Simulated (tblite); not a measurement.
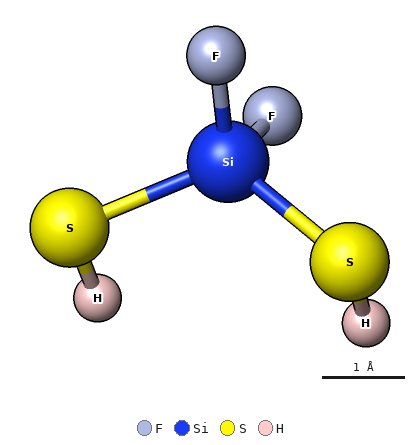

Fig. 1: The structure (ball-and-stick view, seen at a tilt). Bond lengths as drawn: F–Si 1.58 to 1.60 Å, H–S 1.33 Å and S–Si 2.13 Å.

SiH2S2F2 (charge +1): energy and gradient calculation

SiH2S2F2, charge +1, multiplicity 2, computed with GFN1-xTB, U-SCC (tblite 0.8.0).

The geometry is that of the parent species in another charge or spin state. The geometry comes from this level: GFN2-xTB.

### Output
```
------------------------------------------------------------
  cycle        total energy    energy error   density error
------------------------------------------------------------
      1     -20.06792357089  -2.0134172E+01   3.9306380E-01
      2     -20.26239419091  -1.9447062E-01   2.2661371E-01
      3     -20.21704435584   4.5349835E-02   1.5116408E-01
      4     -20.19985718828   1.7187168E-02   1.6876277E-01
      5     -20.29798762170  -9.8130433E-02   5.6585294E-02
      6     -20.31182721871  -1.3839597E-02   2.7351565E-02
      7     -20.31348651176  -1.6592930E-03   1.2332347E-02
      8     -20.31394724549  -4.6073373E-04   6.7338650E-03
      9     -20.31411364515  -1.6639967E-04   8.1370922E-04
     10     -20.31411682783  -3.1826804E-06   4.1869612E-04
     11     -20.31411734798  -5.2014082E-07   1.7880182E-04
     12     -20.31411759467  -2.4669959E-07   4.0273097E-05
     13     -20.31411759369   9.8521369E-10   2.6656402E-05
     14     -20.31411759930  -5.6148934E-09   2.5971976E-06
     15     -20.31411759932  -1.3770318E-11   2.0851703E-06
     16     -20.31411759933  -1.4086510E-11   1.0509660E-07
------------------------------------------------------------

 total:                                   0.035 sec
Total energy: -552.77529524 eV
  MO   occupation   energy/eV
  12     1.0000     -19.8163
  13     1.0000     -19.7294
  14     1.0000     -19.0661
  15     1.0000     -18.9676
  16     1.0000     -18.5180
  17     0.0000     -11.5157
  18     0.0000     -11.0621
  19     0.0000     -10.9789
  20     0.0000     -10.0336
dipole: 4.5560 D, components -0.7764 4.4072 -0.8551
atom     charge      dE/dx        dE/dy        dE/dz   (Eh/bohr)
F 1     -0.1485    0.0041889   -0.0140273    0.0046276
Si2      0.6784    0.0016862    0.0350989    0.0006858
F 3     -0.1716   -0.0049216   -0.0115904   -0.0045693
S 4      0.0741   -0.0027353   -0.0051492    0.0046782
S 5      0.0757    0.0050087   -0.0062160   -0.0026972
H 6      0.2467    0.0012261    0.0005514   -0.0040780
H 7      0.2453   -0.0044530    0.0013326    0.0013528
gradient norm 0.042652 Eh/bohr
```

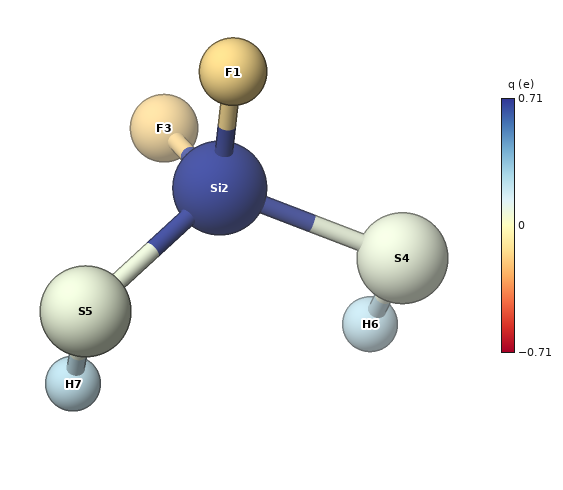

Fig. 2: Mulliken charges, as the colour of each atom (ball-and-stick view, seen at a tilt; atoms are numbered from 1 in the order of the input). By element: F −0.17 to −0.15, Si +0.68, S +0.07 to +0.08 and H +0.25 e.

This output came from the following input.

### Input file (run.py)
```python
# GFN1-xTB energy and gradient
import json
import numpy as np
from tblite.interface import Calculator

symbols = ["F", "Si", "F", "S", "S", "H", "H"]
numbers = np.array([9, 14, 9, 16, 16, 1, 1])
positions = np.array([  # bohr
    [1.929486, -2.963922, 1.987387],
    [0.397617, -0.937134, 0.404439],
    [-1.398435, -2.621919, -1.344767],
    [-1.872152, 1.178225, 2.962732],
    [3.034106, 1.043015, -1.895055],
    [-3.409160, 2.113451, 1.213166],
    [1.318519, 2.188284, -3.327902],
])

calc = Calculator("GFN1-xTB", numbers, positions, charge=1, uhf=1)
calc.set("accuracy", 0.1)
calc.add("spin-polarization", 1.0)
sp = calc.singlepoint()

print(f"Total energy: {sp.get('energy') * 27.211386:.8f} eV")
eps = np.atleast_2d(sp.get("orbital-energies")) * 27.211386
occ = np.atleast_2d(sp.get("orbital-occupations"))
filled = occ.sum(axis=0) if eps.shape[0] == 1 else occ[0]
homo = np.nonzero(filled > 0.5)[0].max()
print("  MO   occupation   energy/eV")
for i in range(max(0, homo - 4), min(eps.shape[1], homo + 5)):
    print(f"{i + 1:4d} {filled[i]:10.4f} {eps[0, i]:12.4f}")
mu = sp.get("dipole") * 2.541746
print(f"dipole: {np.linalg.norm(mu):.4f} D, components " + " ".join(f"{c:.4f}" for c in mu))
q = sp.get("charges")
g = sp.get("gradient")
print("atom     charge      dE/dx        dE/dy        dE/dz   (Eh/bohr)")
for i, s in enumerate(symbols):
    print(f"{s:<2}{i + 1:<3} {q[i]:9.4f} {g[i, 0]:12.7f} {g[i, 1]:12.7f} {g[i, 2]:12.7f}")
print(f"gradient norm {np.linalg.norm(g):.6f} Eh/bohr")
out = {k: np.asarray(sp.get(k)).tolist() for k in ("energy", "gradient", "charges", "dipole", "orbital-energies", "orbital-occupations")}
out.update(symbols=symbols, positions=(positions * 0.529177210903).tolist())
json.dump(out, open("results.json", "w"))
```

Launched with:
```bash
python run.py
```

### Key numbers

| quantity | value |
| --- | --- |
| outcome | converged |
| total energy | −20.314118 hartree |
| basis functions | 39 |
| largest force | 1.807 eV/Å |
| hardware | 1 thread of Intel Xeon @ 2.50GHz (Skylake/Cascade Lake), 189 GiB of memory available, shared host |
| peak memory | 0.067 GiB |

The tblite run behind this (7 atoms in its input) took 0.41 s (wall time) on one thread of Intel Xeon at 2.5 GHz (Skylake/Cascade Lake). The machine was shared, so the time is rough.
